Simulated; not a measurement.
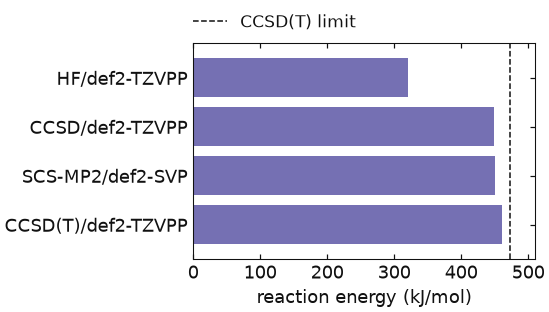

Electronic reaction energy of CH₆GeS ([CH3][GeH2][SH]) → CH₂ ([CH2]) [triplet] + GeH₄S ([SH][GeH3]) (SMILES in brackets) at several levels (functionals in def2-TZVPP unless a basis is named), isolated molecules at PBE0-D4 triple-zeta geometries, minima by their frequencies, no zero-point or thermal terms. The line is frozen-core CCSD(T) at the basis limit (MP2 extrapolated from triple and quadruple zeta, plus CCSD(T) less MP2 in a smaller set). The distance of CCSD/def2-TZVPP, SCS-MP2/def2-SVP and CCSD(T)/def2-TZVPP to the limit includes basis error. The limit lies 11.5 kJ/mol from CCSD(T)/def2-TZVPP, so the line itself is uncertain by a part of that.

What do zero-point energy and temperature add?

Answer. Zero-point change −31.3 kJ/mol; at 298.15 K and 1 bar the CCSD(T) limit plus thermal terms gives an enthalpy of reaction of 446.8 and a free energy of 400.8 kJ/mol (harmonic PBE0-D4 modes, ideal gas).

Give the values.

Answer.
| level | kJ/mol | less CCSD(T) limit |
| --- | --- | --- |
| HF/def2-TZVPP | 320.1 | −152.5 |
| CCSD/def2-TZVPP | 449.6 | −23.1 |
| SCS-MP2/def2-SVP | 450.9 | −21.7 |
| CCSD(T)/def2-TZVPP | 461.1 | −11.5 |
| CCSD(T) limit | 472.6 | 0.0 |

Note: no scalar relativity up to krypton; outer-core shells are correlated without core-valence functions, which makes the correlated values less sure; other spin states of the triplet species weren't compared here.
